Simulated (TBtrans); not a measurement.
# What passes: V chain with one bond drawn out by 0.9 Å

The transmission of a V chain with one bond drawn out by 0.9 Å, at zero bias (PBE in SIESTA and TBtrans, DZP basis). The grey steps count the channels that the perfect lead has open at each energy, the most that could pass. The atoms stand where they were built, without relaxation.

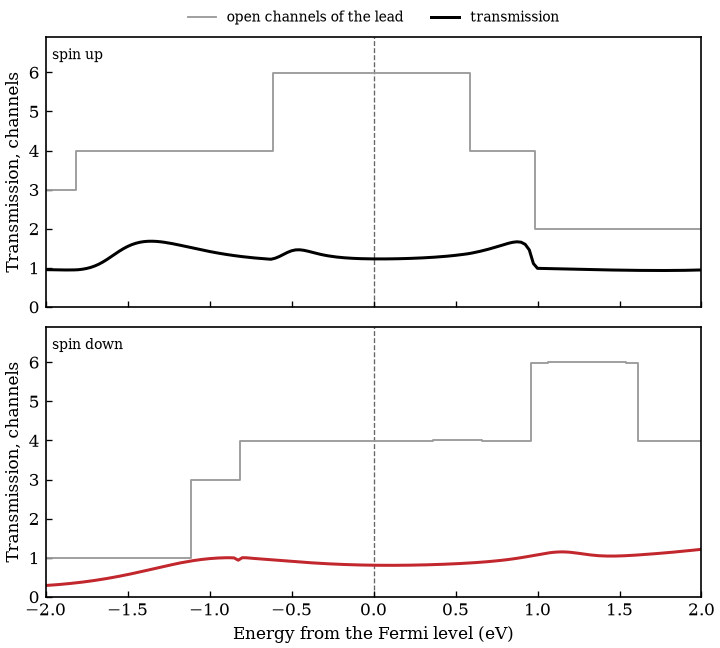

At the Fermi level 1.23 of six spin-up and 0.808 of four spin-down channels get through, together 1.02 G₀ (G₀ = 2e²/h, both spins of one channel). Within this window for spin up the smallest share passes near 0.1 eV: 1.2 of six channels. Within this window for spin down the smallest share passes near 1.4 eV: 1.0 of six channels. The leads are straight, evenly spaced chains, which a free chain of such atoms needn't be.

Unless a measurement is named, the values are calculated.

Measured cost: 4.3 s on 4 MPI ranks of Arm Neoverse V2, shared host (TBtrans, transmission, PBE, spin-polarised, V, 12 atoms, k-mesh 1×1×2, basis DZP, transverse mesh 1×1). The earlier runs whose files it reads are not counted.
